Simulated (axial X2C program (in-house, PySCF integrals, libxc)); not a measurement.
Run report: TeRu⁻, relativistic diatomic calculation

System: TeRu⁻, single determinant with Ω = 1/2 (not the lowest found). The distance is the PBE0 minimum at charge −1.
Method: expectation values, HF and Kohn-Sham, two-component X2C with atomic mean-field Coulomb and Gaunt terms, Te dyall-acv3z, Ru dyall-acv3z (cores contracted) (axial X2C program (in-house, PySCF integrals, libxc)).

## Log
```
two-component X2C + atomic mean field  PBE0
basis functions 299  fitting functions 1432  grid points 5800
iter        total energy     max residual
   1     -11308.835365869     1.77e+01
   2     -11318.865583544     5.04e-02
   3     -11314.091959686     3.40e-01
   4     -11318.743456037     9.21e-02
   5     -11318.955920493     1.67e-02
   6     -11318.961877290     1.21e-02
   7     -11318.968251699     3.40e-03
   8     -11318.968702802     1.07e-03
   9     -11318.968757679     3.17e-04
  10     -11318.968768308     3.01e-04
  11     -11318.968773788     9.34e-05
  12     -11318.968775002     3.29e-05
  13     -11318.968775116     1.78e-05
  14     -11318.968775141     8.41e-06
  15     -11318.968775145     4.91e-06
  16     -11318.968775147     2.53e-06
converged
one-electron -16559.32326785  Coulomb 5066.10483643  exact exchange -76.79115696  xc functional -235.05416635  nuclear repulsion 492.37798234  atomic mean-field constant -6.28300276
```

## Expectation values by level of theory

```
                                             quantity   PBE0      HF  r2SCAN  TPSSh  BHandHLYP
effective field for an electron dipole moment (GV/cm)  0.967  −0.864  −0.111  0.699       1.08
           field gradient at the first nucleus (a.u.)   2.64    4.42    2.54   2.33       3.54
          field gradient at the second nucleus (a.u.)  0.662   0.125   0.604  0.599      0.614
                           A∥/gI, first nucleus (MHz)    275    7.75     336    363        124
                          A∥/gI, second nucleus (MHz)   2040    1410    1750   1920       2250
```

Each column comes from one determinant, in a basis with contracted cores. The levels disagree widely: the effective field runs from −0.864 to 1.08 GV/cm, A∥/gI at the first nucleus runs from 7.75 to 363 MHz and the field gradient at the second nucleus runs from 0.125 to 0.662 a.u. They may not all have settled in the same state, and these values aren't reliable properties of the molecule.

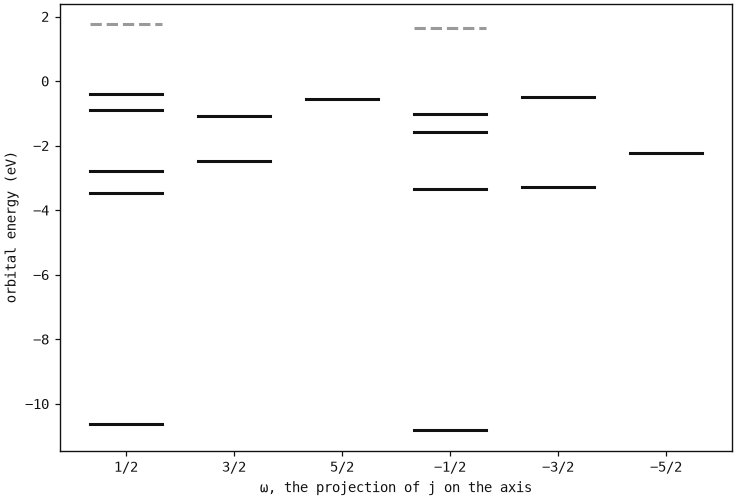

Figure 1. Orbital energies (PBE0) near the frontier at 2.46 Å, filled (solid) and empty (dashed). The highest filled spinor (1/2; 41 % Ru d, 31 % Ru s) lies at −0.39 eV, the lowest empty one (−1/2; 45 % Ru p, 36 % Ru s) at 1.65 eV.

## Input file
```
{"zs": [52, 44], "q": -1, "bas": ["dyall-acv3z", "dyall-acv3z"], "r0": 2.42, "levels": ["PBE0", "HF", "r2SCAN", "TPSSh", "BHandHLYP"], "nst": 3}
```

The line is the task of a batch: nuclear charges, charge, bases, the levels to run, a first guess of the distance and further settings. This report covers the levels named above. The log is that of the reference distance.

Launched within a batch (the task file carries these settings):
```bash
python <driver script> task.json out
```

## Results in brief

- outcome: converged; the levels of theory disagree widely
- hardware: 1 thread of Arm Neoverse N1, 98 GiB of memory available, shared host
- wall time: 27 s
- peak memory: 0.76 GiB
